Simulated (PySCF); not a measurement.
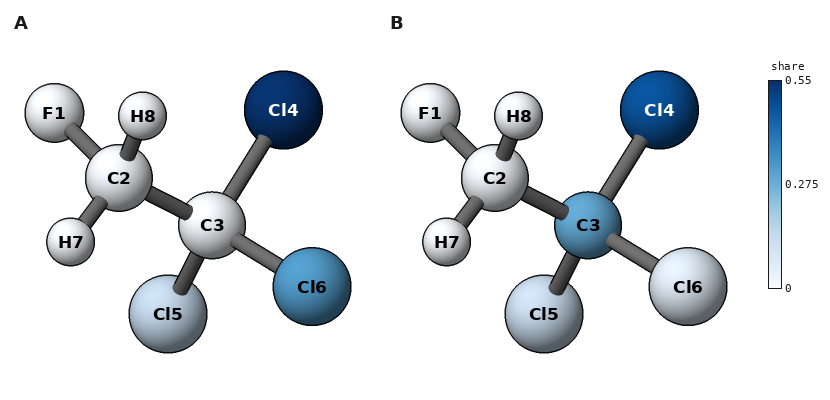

Each panel colours the atoms by their Löwdin share in one orbital (up to four of the largest shares; other atoms are shown as zero). Geometry: a frame of a GFN2-xTB molecular-dynamics simulation, not a minimum. Method: PBE0/def2-SVPD (PySCF 2.14.0).

### The panels show the HOMO, LUMO, in some order. Which is which?

A: HOMO, −8.81 eV; Cl4 0.54, Cl6 0.32, Cl5 0.13
B: LUMO, −1.06 eV; Cl4 0.47, C3 0.29, Cl5 0.12, Cl6 0.06

The TDDFT PBE0/def2-SVPD run behind this (8 atoms in its input) needed 34 s on one thread (processor not recorded).
